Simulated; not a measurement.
# Scatterers in a linear W chain

Wanted: T(E), conductance and thermopower of the chain with each of a few defects.

Main program and level: unnamed code; DFT PBE, plane waves, PAW; relaxation of a chain's period, in the first sound run; inputs show where later runs differ.

**1. Starting point**

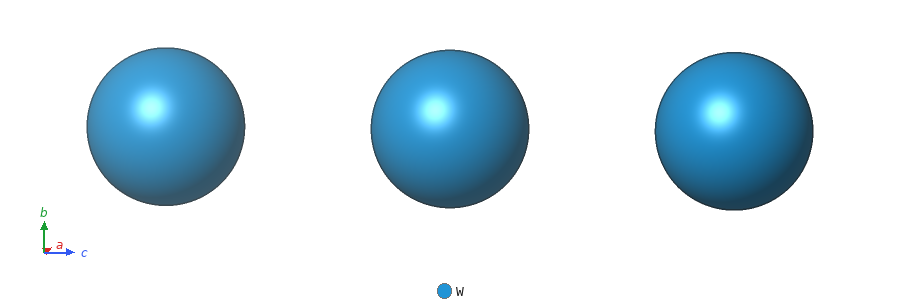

The starting structure, seen from the side, with the c axis across the page (tungsten blue). 1×1×2 cells are drawn. Some periodic images of atoms are drawn too.

The cell holds 1 atom: 1 W. Cell: a = 7.500 Å, b = 7.500 Å, c = 3.013 Å, α = 90.0°, β = 90.0°, γ = 90.0°. Vacuum lies along a and b. The structure's axis is c.

**2. Relaxation of atoms and period**

Band widths follow the bond lengths, so the chain is relaxed first. The atoms and the third cell vector are free; the box across stays fixed as vacuum. Moments are seeded so that a magnetic state can form if it lies lower. A Fermi-Dirac smearing is set since the result may be a metal. The pressure printed is a third of the stress's trace over the whole box, vacuum included; only the stress along the axis is relaxed.

Contents of input.yaml:

```yaml
crystal:
  lattice:
    - [7.5, 0.0, 0.0]
    - [0.0, 7.5, 0.0]
    - [0.0, 0.0, 3.0132]
  atoms:
    - { symbol: W, position: [0.5, 0.5, 0.0], spin: 2.0 }
magnetization:
  spin_polarized: true
kpoints:
  mp_grid: { grid: [1, 1, 27] }
scf:
  occupations: { method: fermi_dirac, width: 0.05 }
hamiltonian:
  xc: pbe
relax:
  cell: { fix: [a, b, alpha, beta, gamma] }
  max_steps: 60
```

Command:

```console
$ dft run input.yaml --threads 4 --pin off --max-ram 8192MiB --backend cpu --events-out ev --progress --plain --runs-dir out
```

Numbers of over 12 decimals in the logs are rounded to 6 here.

What it wrote:

```text
Engine: dft, x86_64-unknown-linux-gnu
Pseudopotentials: kind: paw
Pseudopotential: W, paw, valence charge 14, recommended cutoff 420 eV (normal), W.paw
Functional definition: PBE
  parameter kappa = 0.804
  parameter beta = 0.066725
  exchange = pbe_x(kappa = kappa, mu = beta*pi^2/3)
  correlation = pbe_c(beta = beta)
Crystal: 1 atoms, lattice volume = 169.493 Å³
Basis set: ecut = 420 eV, 3323 PW (Γ), exchange–correlation on 108×108×48 points (8 copies of the dense FFT grid, shifted against one another)
Bands: 12, of which v1, the nominal top of the filled ones, is band 7 counted from 1 (6 counted from 0)
Symmetry: 16 space group operations
Space group: P4/mmm (ITA 123), of the structure as read, at distance tolerance 5.5e-5 Å
Magnetic group: BNS 123.339 (UNI 999), of the structure as read, at distance tolerance 5.5e-5 Å
k-points: 14 of 27
Non-local potential: W, projectors of the file, l = 0: 3, l = 1: 2, l = 2: 2, l = 3: 1
PAW form: soft (Blöchl's): semilocal exchange-correlation on the pseudo side does not see the compensation charge
PAW one-centre angular grid: W, 590 points (default); XC on 64 Gauss nodes
Initial density: superposition of atomic densities (neutral atoms: chi_scale 0, normalization atom)
Starting moments: Σ|m| = 2 μB on 1 of 1 site
Initial wavefunctions: pseudopotential atomic-orbital guess
Functional: x = pbe(κ = 0.804, μ = 0.219515), c = pbe(β = 0.066725)
iter 1 solved again at ethr=2.50e-3 eV; its pass at ethr=3.10e-3 eV (dr2=3.50e-1 eV) is discarded
SCF iter   1: F=—  HF=-10377.407498 eV  |F-HF|=—  |Δ(HF+E_count)|=         —  Δρ=1.26e-2 (↑5.89e-3 ↓1.26e-2)  dr2=3.57e-1  dr2_m=1.05e-1  M=2.446 μB ∫|m|=2.446 μB  β_m=0.30  ethr=2.50e-3  ⟨swp⟩=1.0  Hψ=2381  notcnv=0
Mixer restart at iter 1: flushing history
preconditioner: auto → LDOS  [metal: Δε(μ)=0.050 eV  Ē_g=3.305 eV  σ=0.050 eV  W_gap=0.24  n_scr=12 (ndim 8)  ℏωp=7.0 eV  f_vac=0.606  D(μ)=5.45/eV (n_scr^D=42)]
spin=Collinear: LDOS preconditioning applied to the charge; magnetization (m = ρ↑ − ρ↓) channel mixes plain (no charge-response kernel on spin).
SCF iter   2: F=—  HF=-10377.445741 eV  |F-HF|=—  |Δ(HF+E_count)|=   3.82e-2  Δρ=9.43e-3 (↑6.07e-3 ↓9.43e-3)  dr2=1.58e-1  dr2_m=7.77e-2  M=2.594 μB ∫|m|=2.594 μB  β_m=0.64  ethr=2.50e-3  ⟨swp⟩=1.5  Hψ=370  notcnv=0
SCF iter   3: F=—  HF=-10377.892143 eV  |F-HF|=—  |Δ(HF+E_count)|=         —  Δρ=1.53e-2 (↑1.53e-2 ↓1.29e-2)  dr2=1.03e-1  dr2_m=2.78e-1  M=4.028 μB ∫|m|=4.028 μB  β_m=1.00  ethr=1.13e-3  ⟨swp⟩=3.0  Hψ=705  notcnv=0
Mixer restart at iter 3: flushing history
SCF iter   4: F=—  HF=-10377.936932 eV  |F-HF|=—  |Δ(HF+E_count)|=   4.48e-2  Δρ=2.97e-3 (↑2.97e-3 ↓2.20e-3)  dr2=2.26e-2  dr2_m=5.29e-3  M=4.263 μB ∫|m|=4.263 μB  β_m=0.64  ethr=3.57e-4  ⟨swp⟩=2.8  Hψ=809  notcnv=0  defer=8
SCF iter   5: F=—  HF=-10377.939987 eV  |F-HF|=—  |Δ(HF+E_count)|=   3.05e-3  Δρ=1.92e-3 (↑1.70e-3 ↓1.92e-3)  dr2=8.67e-4  dr2_m=4.78e-3  M=4.363 μB ∫|m|=4.363 μB  β_m=0.75  ethr=1.61e-4  ⟨swp⟩=2.4  Hψ=721  notcnv=0  defer=10
SCF iter   6: F=—  HF=-10377.944467 eV  |F-HF|=—  |Δ(HF+E_count)|=   4.48e-3  Δρ=8.91e-4 (↑8.17e-4 ↓8.91e-4)  dr2=1.35e-4  dr2_m=1.08e-3  M=4.403 μB ∫|m|=4.403 μB  β_m=0.88  ethr=6.19e-6  ⟨swp⟩=2.1  Hψ=623  notcnv=0  defer=11
SCF iter   7: F=—  HF=-10377.946323 eV  |F-HF|=—  |Δ(HF+E_count)|=   1.86e-3  Δρ=4.95e-4 (↑4.95e-4 ↓4.48e-4)  dr2=2.50e-5  dr2_m=3.40e-4  M=4.458 μB ∫|m|=4.458 μB  β_m=0.94  ethr=9.64e-7  ⟨swp⟩=2.4  Hψ=641  notcnv=0  defer=11
SCF iter   8: F=—  HF=-10377.946751 eV  |F-HF|=—  |Δ(HF+E_count)|=   4.28e-4  Δρ=3.87e-4 (↑3.87e-4 ↓3.44e-4)  dr2=2.39e-5  dr2_m=2.04e-4  M=4.501 μB ∫|m|=4.501 μB  β_m=0.55  ethr=1.79e-7  ⟨swp⟩=2.3  Hψ=621  notcnv=0  defer=11
SCF iter   9: F=-10377.947163 eV  HF=-10377.947152 eV  |F-HF|=1.10e-5  |Δ(HF+E_count)|=   4.02e-4  Δρ=1.37e-4 (↑1.37e-4 ↓1.13e-4)  dr2=1.58e-5  dr2_m=1.88e-5  M=4.587 μB ∫|m|=4.587 μB  β_m=0.85  ethr=1.71e-7  ⟨swp⟩=3.5  Hψ=777  notcnv=0  defer=11
SCF iter  10: F=-10377.947187 eV  HF=-10377.947178 eV  |F-HF|=8.94e-6  |Δ(HF+E_count)|=   2.58e-5  Δρ=4.91e-5 (↑4.91e-5 ↓4.72e-5)  dr2=7.50e-7  dr2_m=3.34e-6  M=4.596 μB ∫|m|=4.596 μB  β_m=0.92  ethr=1.13e-7  ⟨swp⟩=2.4  Hψ=612  notcnv=0  defer=11
SCF iter  11: F=-10377.947192 eV  HF=-10377.947192 eV  |F-HF|=1.70e-7  |Δ(HF+E_count)|=   1.39e-5  Δρ=3.27e-5 (↑3.27e-5 ↓2.74e-5)  dr2=1.44e-7  dr2_m=1.38e-6  M=4.609 μB ∫|m|=4.609 μB  β_m=0.96  ethr=5.35e-9  ⟨swp⟩=3.5  Hψ=718  notcnv=0  defer=11
SCF iter  12: F=-10377.947193 eV  HF=-10377.947193 eV  |F-HF|=2.48e-8  |Δ(HF+E_count)|=   9.47e-7  Δρ=8.69e-6 (↑8.69e-6 ↓7.62e-6)  dr2=1.59e-8  dr2_m=1.01e-7  M=4.604 μB ∫|m|=4.604 μB  β_m=0.91  ethr=1.03e-9  ⟨swp⟩=3.4  Hψ=698  notcnv=0  defer=11
SCF iter  13: F=-10377.947193 eV  HF=-10377.947193 eV  |F-HF|=1.18e-9  |Δ(HF+E_count)|=   6.08e-8  Δρ=2.17e-6 (↑2.17e-6 ↓2.02e-6)  dr2=1.25e-9  dr2_m=6.59e-9  M=4.605 μB ∫|m|=4.605 μB  β_m=0.96  ethr=1.13e-10  ⟨swp⟩=2.3  Hψ=557  notcnv=0  defer=11
SCF iter  14: F=-10377.947193 eV  HF=-10377.947193 eV  |F-HF|=2.53e-10  |Δ(HF+E_count)|=   4.50e-9  Δρ=4.01e-7 (↑4.01e-7 ↓3.54e-7)  dr2=7.70e-11  dr2_m=2.05e-10  M=4.605 μB ∫|m|=4.605 μB  ethr=8.91e-12  ⟨swp⟩=1.1  Hψ=1011  notcnv=0
at 1 of the mixer's solves, the last at iteration 8, it left a direction of its history that read negative out of its fit and stepped the other way along it
SCF 1 converged in 14 iterations: F = -10377.947193 eV  dr2 = 7.70e-11
  greatest PAW one-centre occupation: 1.000 electrons in one spin orbital (limit 2), on the W atom at site 0 (counted from 0), in its partial waves of l = 0
relax step   1: F+E_penalty+E_count = -10377.94719322 eV  Δ(F+E_penalty+E_count) = +0.000e0 eV  max|allowed force component| = 0.000e0 eV/Å  Δτ_max = 0.0000 Å  P = -1.013 GPa  Ω = 169.493 Å³  fix = [a, b, alpha, beta, gamma]  reactions: a -0.145, b -0.145 GPa  (14 SCF iters, dr2 threshold 1.00e-7 eV, accepted)
Crystal: 1 atoms, lattice volume = 161.673 Å³
Basis set: ecut = 420 eV, 3145 PW (Γ), exchange–correlation on 108×108×48 points (8 copies of the dense FFT grid, shifted against one another)
Initial density: handed on by an earlier stage of this run
Starting moments: Σ|m| = 2 μB on 1 of 1 site; this step starts from the density that it was given
Initial wavefunctions: those handed on with the density
iter 1 solved again at ethr=5.91e-5 eV; its pass at ethr=3.10e-3 eV (dr2=8.27e-3 eV) is discarded
[...]
SCF iter  10: F=-10378.365919 eV  HF=-10378.365919 eV  |F-HF|=1.36e-10  |Δ(HF+E_count)|=   3.55e-8  Δρ=1.22e-6 (↑1.22e-6 ↓5.87e-7)  dr2=1.27e-9  dr2_m=9.11e-10  M=2.985 μB ∫|m|=2.985 μB  ethr=1.38e-10  ⟨swp⟩=2.1  Hψ=1074  notcnv=0
SCF 3 converged in 10 iterations: F = -10378.365919 eV  dr2 = 1.27e-9
relax step   3: F+E_penalty+E_count = -10378.36591852 eV  Δ(F+E_penalty+E_count) = -2.359e-1 eV  max|allowed force component| = 0.000e0 eV/Å  Δτ_max = 0.0000 Å  P = -1.788 GPa  Ω = 153.410 Å³  energy of the carried Pulay correction = +5.304e-4 eV  fix = [a, b, alpha, beta, gamma]  reactions: a -0.169, b -0.169 GPa  (10 SCF iters, dr2 threshold 1.00e-7 eV, accepted)
[...]
relax step   4: F+E_penalty+E_count = -10378.67958164 eV  Δ(F+E_penalty+E_count) = -3.137e-1 eV  max|allowed force component| = 0.000e0 eV/Å  Δτ_max = 0.0000 Å  P = -2.135 GPa  Ω = 145.147 Å³  energy of the carried Pulay correction = +8.392e-4 eV  fix = [a, b, alpha, beta, gamma]  reactions: a -0.220, b -0.220 GPa  (9 SCF iters, dr2 threshold 1.00e-7 eV, accepted)
[...]
relax step   5: F+E_penalty+E_count = -10378.96081452 eV  Δ(F+E_penalty+E_count) = -2.812e-1 eV  max|allowed force component| = 0.000e0 eV/Å  Δτ_max = 0.0000 Å  P = -2.225 GPa  Ω = 136.885 Å³  energy of the carried Pulay correction = +1.178e-3 eV  fix = [a, b, alpha, beta, gamma]  reactions: a -0.232, b -0.232 GPa  (30 SCF iters, dr2 threshold 1.00e-7 eV, accepted)
[...]
relax step   6: F+E_penalty+E_count = -10379.12413765 eV  Δ(F+E_penalty+E_count) = -1.633e-1 eV  max|allowed force component| = 0.000e0 eV/Å  Δτ_max = 0.0000 Å  P = -0.059 GPa  Ω = 128.622 Å³  energy of the carried Pulay correction = +1.551e-3 eV  fix = [a, b, alpha, beta, gamma]  reactions: a -0.231, b -0.231 GPa  (11 SCF iters, dr2 threshold 1.00e-7 eV, accepted)
[...]
relax step   7: F+E_penalty+E_count = -10379.12440007 eV  Δ(F+E_penalty+E_count) = -2.624e-4 eV  max|allowed force component| = 0.000e0 eV/Å  Δτ_max = 0.0000 Å  P = -0.166 GPa  Ω = 128.984 Å³  energy of the carried Pulay correction = +1.534e-3 eV  fix = [a, b, alpha, beta, gamma]  reactions: a -0.231, b -0.231 GPa  (11 SCF iters, dr2 threshold 1.00e-7 eV, accepted)
Basis set: ecut = 420 eV, 2511 PW (Γ), exchange–correlation on 108×108×32 points (8 copies of the dense FFT grid, shifted against one another)
Initial wavefunctions: pseudopotential atomic-orbital guess (no wavefunctions were taken with the density)
iter 1 solved again at ethr=1.04e-7 eV; its pass at ethr=3.10e-3 eV (dr2=1.46e-5 eV) is discarded
SCF iter   1: F=—  HF=-10379.123828 eV  |F-HF|=—  |Δ(HF+E_count)|=         —  Δρ=5.56e-5 (↑5.56e-5 ↓5.56e-5)  dr2=2.25e-6  dr2_m=6.81e-12  M=0.000 μB ∫|m|=0.000 μB  β_m=0.65  ethr=1.04e-7  ⟨swp⟩=3.6  Hψ=3088  notcnv=0
preconditioner: auto → LDOS  [metal: Δε(μ)=0.063 eV  Ē_g=5.235 eV  σ=0.050 eV  W_gap=0.30  n_scr=8 (ndim 8)  ℏωp=8.0 eV  f_vac=0.625  D(μ)=2.96/eV (n_scr^D=20)]
spin=Collinear: LDOS preconditioning applied to the charge; magnetization (m = ρ↑ − ρ↓) channel mixes plain (no charge-response kernel on spin).
SCF iter   2: F=—  HF=-10379.123827 eV  |F-HF|=—  |Δ(HF+E_count)|=   6.26e-7  Δρ=2.00e-5 (↑2.00e-5 ↓1.99e-5)  dr2=3.33e-7  dr2_m=2.77e-12  M=0.000 μB ∫|m|=0.000 μB  β_m=0.61  ethr=1.61e-8  ⟨swp⟩=2.0  Hψ=536  notcnv=0
SCF iter   3: F=—  HF=-10379.123828 eV  |F-HF|=—  |Δ(HF+E_count)|=   2.80e-7  Δρ=3.56e-6 (↑3.56e-6 ↓3.55e-6)  dr2=1.75e-8  dr2_m=8.56e-13  M=0.000 μB ∫|m|=0.000 μB  β_m=0.72  ethr=2.38e-9  ⟨swp⟩=2.6  Hψ=544  notcnv=0
SCF iter   4: F=—  HF=-10379.123828 eV  |F-HF|=—  |Δ(HF+E_count)|=   9.77e-8  Δρ=9.55e-7 (↑9.51e-7 ↓9.55e-7)  dr2=1.92e-9  dr2_m=3.01e-13  M=0.000 μB ∫|m|=0.000 μB  β_m=0.81  ethr=1.25e-10  ⟨swp⟩=2.0  Hψ=424  notcnv=0
SCF iter   5: F=—  HF=-10379.123828 eV  |F-HF|=—  |Δ(HF+E_count)|=   4.34e-9  Δρ=2.81e-7 (↑2.80e-7 ↓2.81e-7)  dr2=2.48e-10  dr2_m=1.01e-13  M=0.000 μB ∫|m|=0.000 μB  β_m=0.84  ethr=1.37e-11  ⟨swp⟩=2.1  Hψ=447  notcnv=0
SCF iter   6: F=—  HF=-10379.123828 eV  |F-HF|=—  |Δ(HF+E_count)|=   8.00e-9  Δρ=8.91e-8 (↑8.71e-8 ↓8.91e-8)  dr2=1.08e-11  dr2_m=4.23e-14  M=0.000 μB ∫|m|=0.000 μB  β_m=0.86  ethr=1.77e-12  ⟨swp⟩=2.0  Hψ=426  notcnv=0
SCF iter   7: F=-10379.123828 eV  HF=-10379.123828 eV  |F-HF|=1.82e-12  |Δ(HF+E_count)|=  7.82e-11  Δρ=2.37e-8 (↑2.37e-8 ↓2.37e-8)  dr2=5.95e-13  dr2_m=5.94e-15  M=0.000 μB ∫|m|=0.000 μB  ethr=1.00e-12  ⟨swp⟩=4.2  Hψ=1291  notcnv=0
the starting moments were not kept: the SCF closed with an absolute magnetisation of 1.6e-6 μB, where they sum to 2 μB in size (1 site). That is at most 0.1 of that sum. Measured as dr2_m measures the in/out step, that magnetisation stands 6.0e-13 eV from none, at or under the dr2_threshold of 1.0e-11 eV: it is no larger than a step whose dr2_m would equal this threshold.
SCF 8 converged in 7 iterations: F = -10379.123828 eV  dr2 = 5.95e-13
relax step   8: F+E_penalty+E_count = -10379.12382760 eV  Δ(F+E_penalty+E_count) = +5.725e-4 eV  max|allowed force component| = 0.000e0 eV/Å  Δτ_max = 0.0000 Å  P = -0.170 GPa  Ω = 128.984 Å³  fix = [a, b, alpha, beta, gamma]  reactions: a -0.234, b -0.234 GPa  stress off target by 4.33e-2 GPa on what of the cell is left free  SCF on the basis re-selected at this cell (its energy is not comparable with the rows above)  (7 SCF iters)
basis re-selected at this cell: Δ(F+E_penalty+E_count) = +5.725e-4 eV, ΔP = -0.004 GPa vs the last step (what re-selecting the basis moved, of the pressure what is left beyond the Pulay correction that the steps carried, after the strain that the cell walked since its last selection, with what the two solves' SCF thresholds leave and, on support functions, any second-order correction that the steps lacked; it is no measure of the basis error at this ecutwfc). The dense FFT grid was sized anew with the basis: this SCF ran on 54×54×16 points, the steps before it on 54×54×24, so part of this shift can come from that change (see relax.cell in the input reference). [rest of the remark cut]
SCF converged after 7 iterations
Magnetization: 0.0000 μB (7.0000 up, 7.0000 down)
Absolute magnetization: 0.0000 μB (∫|ρ↑−ρ↓|, with the PAW one-centre terms)
Spin contamination: 0.0000 ħ² per cell (⟨S²⟩ above its minimum at these occupations)
Per-site moments (μB) at R_I (Å): [(9.034977555827356e-7, 0.945882)]
Free energy (F): -10379.123828 eV
Harris-Foulkes:  -10379.123828 eV  (|F-HF|=1.82e-12)
Internal energy: -10379.100189 eV  (E = F + TS)
E sigma→0 (E₀):  -10379.112008 eV
Entropy (-TS):   -0.023638 eV (-23.638 meV/atom)
Fermi energy:    -1.338717 eV
--- Per-component energies (eV) ---
  E_band       = -403.685229
  E_kinetic    = 445.741417
  E_local      = -2919.809245  (includes V_loc(G=0)·N_el)
  E_nonlocal   = 6.672472
  E_hartree    = 1210.700828
  E_xc         = -261.468049
  E_vxc        = -231.490145  (∫ρ·V_xc dr)
  E_paw        = -8563.764541  (= ΣΔE_a)
  E_vpaw       = -126.201320  (= ΣTr[D̂ρ^β])
  E_aug_tail   = -0.000061  (compensation charges beyond the density's cutoff)
  E_ewald      = -297.173010
  E_smearing   = -0.023638  (= −TS)
  E_closure    = 0.000000  (closes the sum)
  Σ components = -10379.123828   (vs F -10379.123828, Δ=0.00e0)
--- Forces (eV/Å), atoms counted from 1 ---
  atom   1  W      0.00000000     0.00000000     0.00000000
  max |Σ_I F_I| component: 1.01e-28 eV/Å
--- Stress (GPa, compression-positive) ---
       -0.233798       0.000000       0.000000
        0.000000      -0.233798       0.000000
        0.000000       0.000000      -0.043329
  P = ⅓ Tr σ = -0.1703 GPa (-1.703 kbar)
--- Relaxed structure (7 steps of the walk, 7 accepted, 1 SCFs on fresh bases) ---
  F+E_penalty+E_count = -10379.12382760 eV   max|allowed force component| = 0.000e0 eV/Å   (the final SCF, on the basis selected at the relaxed cell)
  cell:  # Å, volume = 128.9839 Å³
    - [7.5, 0.0, 0.0]
    - [0.0, 7.5, 0.0]
    - [0.0, 0.0, 2.293047]
  atoms:
    - { symbol: W, position: [0.5, 0.5, 0.0] }
```

Run time: 8.2 s. Hardware: 4 threads of Intel Xeon Platinum 8488C (Sapphire Rapids), shared host; peak memory 0.51 GiB; 29 s of CPU time.

Relaxation path:

| step | energy less that of the first step (eV) | largest force component (eV/Å) | pressure (GPa) | volume (Å³) |
| --- | --- | --- | --- | --- |
| 1 | 0.0000 | 0.0000 | -1.01 | 169.49 |
| 2 | -0.1828 | 0.0000 | -1.52 | 161.67 |
| 3 | -0.4187 | 0.0000 | -1.79 | 153.41 |
| 4 | -0.7324 | 0.0000 | -2.14 | 145.15 |
| 5 | -1.0136 | 0.0000 | -2.22 | 136.88 |
| 6 | -1.1769 | 0.0000 | -0.06 | 128.62 |
| 7 | -1.1772 | 0.0000 | -0.17 | 128.98 |
| 8* | -1.1766 | 0.0000 | -0.17 | 128.98 |

Relaxation steps marked * repeat the geometry before them on a plane-wave basis chosen anew for their cell, so energy and pressure can jump there.

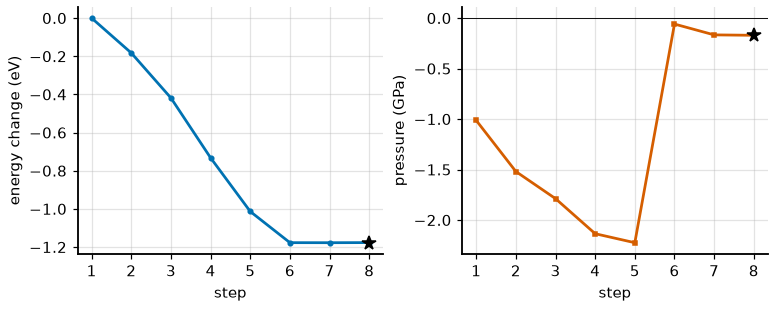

Energy and pressure along the relaxation. Stars mark steps on a basis chosen anew.

```
cell as run  before  after   change
      c (Å)   3.013  2.293  -23.9 %
```

Final coordinates:

```xyz
1
Lattice="7.5000 0.0000 0.0000 0.0000 7.5000 0.0000 0.0000 0.0000 2.2930" Properties=species:S:1:pos:R:3
W     3.7500    3.7500    0.0000
```

Numbers from this step:

```yaml
energy_at_zero_smearing: -10379.1120 eV
cell_length_along_the_wire: 2.293 Å
```

The cell's length comes to 2.293 Å with no moment. That is -24 % against the start, more than a small adjustment.

The cell shrank by 23.9 % in its periodic edges.

(Part 1 of 5 ends here.)

[Logs are printed without paths, hosts, clocks, repeated set-up lines and the standing remarks that a program may print on its own settings, such as how far it seeks lower states.]

[Hosts, paths, dates, database ids (printed as entryN), source tags and the programs' standing remarks are cut or masked in the printed files.]
